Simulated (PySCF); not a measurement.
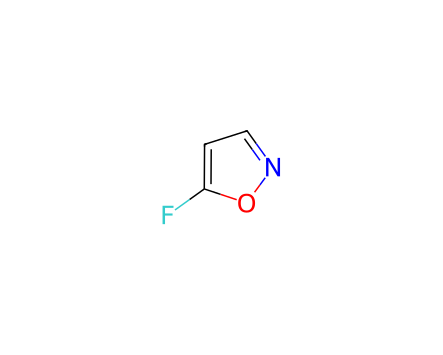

The picture comes from a calculation with PySCF.

A structural formula.

**Write the SMILES.**

Fc1ccno1

**Give the formula, hydrogens included.**

C3H2FNO.

**An optimisation with PBE0-D3(BJ)/def2-SVP gave a structure of which point group?**

Cs.

Run time: the PBE0-D3(BJ)/def2-SVP geometry optimisation behind this (8 atoms in its input) took 23 s (wall time) on one thread (processor not recorded).
